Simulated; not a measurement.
## Electronic structure of C6H15NbO3Se (NbSe(OEt)3) in real space

Input

```
crystal:
  periodic: [false, false, false]
  atoms:
    - {symbol: Nb, position_ang: [-0.001439, -0.009218, -0.101934]}
    - {symbol: Se, position_ang: [0.058868, -0.031181, 2.208223]}
    - {symbol: O, position_ang: [1.527117, 0.870348, -0.745586]}
    - {symbol: C, position_ang: [2.754053, 1.511702, -0.459976]}
    - {symbol: C, position_ang: [3.747219, 0.551176, 0.162169]}
    - {symbol: H, position_ang: [3.142708, 1.921167, -1.409751]}
    - {symbol: H, position_ang: [2.560882, 2.364909, 0.216277]}
    - {symbol: H, position_ang: [4.699272, 1.064515, 0.370162]}
    - {symbol: H, position_ang: [3.352226, 0.153798, 1.110481]}
    - {symbol: H, position_ang: [3.949073, -0.292864, -0.515845]}
    - {symbol: O, position_ang: [-1.548381, 0.898719, -0.657107]}
    - {symbol: C, position_ang: [-2.692309, 1.642849, -0.287513]}
    - {symbol: C, position_ang: [-2.309463, 2.981773, 0.309836]}
    - {symbol: H, position_ang: [-3.307791, 1.777162, -1.195184]}
    - {symbol: H, position_ang: [-3.285281, 1.049890, 0.433167]}
    - {symbol: H, position_ang: [-3.211012, 3.553022, 0.581987]}
    - {symbol: H, position_ang: [-1.703824, 2.835713, 1.218246]}
    - {symbol: H, position_ang: [-1.726021, 3.576613, -0.410292]}
    - {symbol: O, position_ang: [-0.035640, -1.779404, -0.726819]}
    - {symbol: C, position_ang: [-0.094596, -3.156854, -0.414186]}
    - {symbol: C, position_ang: [-1.417689, -3.520178, 0.228849]}
    - {symbol: H, position_ang: [0.053919, -3.716782, -1.355025]}
    - {symbol: H, position_ang: [0.746957, -3.405708, 0.258466]}
    - {symbol: H, position_ang: [-1.451141, -4.597294, 0.456623]}
    - {symbol: H, position_ang: [-1.551706, -2.962189, 1.169066]}
    - {symbol: H, position_ang: [-2.256001, -3.281694, -0.444341]}
basis:
  gaussian: {orbitals: def2-TZVP, initial_orbitals: start.molden}
hamiltonian: {xc: pbe0, dispersion: d4}
scf: {omitted_lower_state_checks: [starts]}
output: {forces: true, orbitals: {seedname: orbitals}}
```

Command:

```sh
dft run in.yaml --threads 4 --pin off --events-out ev --progress --plain --max-ram 6963MiB
```

Geometry: r2SCAN-D4/def2-SVP; core potentials replace the inner electrons of Nb.

Theory: RKS PBE0-D4/def2-TZVP.

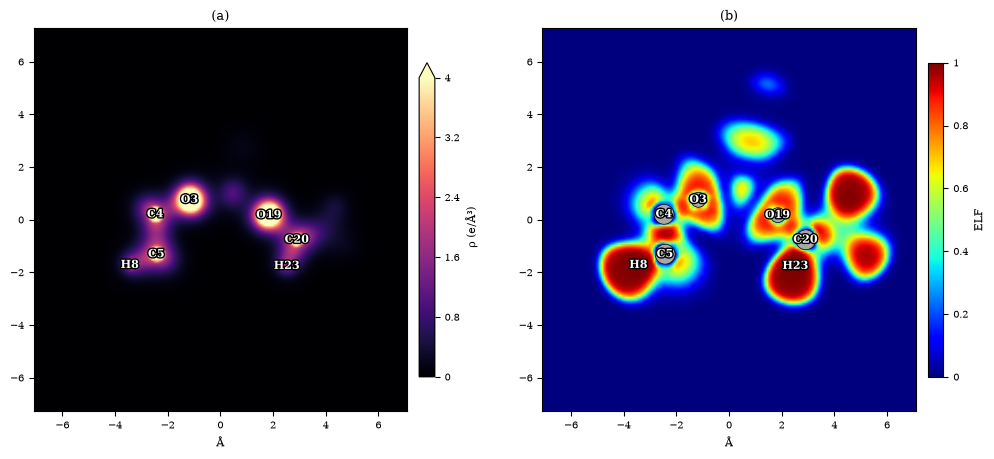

Figure 1. (a) electron density; (b) electron localisation function on the plane of atoms C4, C5 and H8. Grey discs cover the atomic cores in the ELF map.

What does the map show?

The section cuts through O, C and H sites.
C–O (1.41 Å): ρ is about 2 e/Å³ halfway, with its minimum of 1.7 e/Å³ about 0.5 Å from C; the ELF peaks at about 0.85 between the atoms; a shared but strongly polarised pair.
C–C (1.52 Å): the density is about 1.7 e/Å³ at the midpoint; the ELF peaks at about 0.95 between the atoms; a covalent bond.
C–H (1.10 Å): the density is about 1.9 e/Å³ at the midpoint; the ELF climbs to about 1 towards the hydrogen, as it does in any bond to H (an ordinary covalent bond to hydrogen).

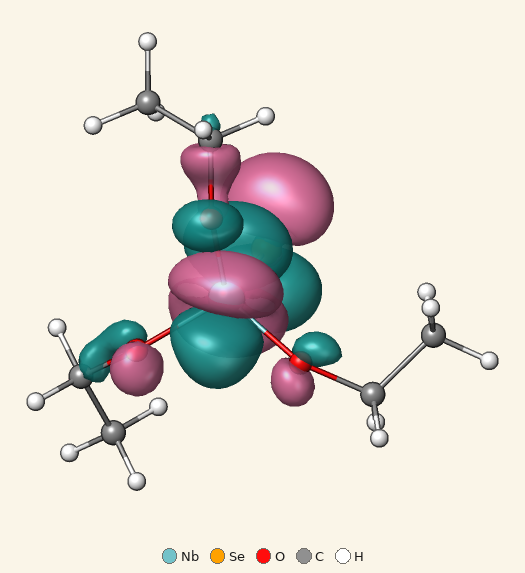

Figure 2. The LUMO at ±0.1 Å⁻³ᐟ² (teal and pink are the two phases), seen at a tilt.

Where does this orbital lie, and at what energy?

Its weight (Hirshfeld) is mainly on Nb1 (about 60 %) and Se2 (about 25 %). Its energy is −1.37 eV.

Timing: the PBE0-D4/def2-TZVP single point behind this (26 atoms in its input) took 45 s of wall time on 4 threads of Arm Neoverse V2. The host was shared, and the program was a development build.
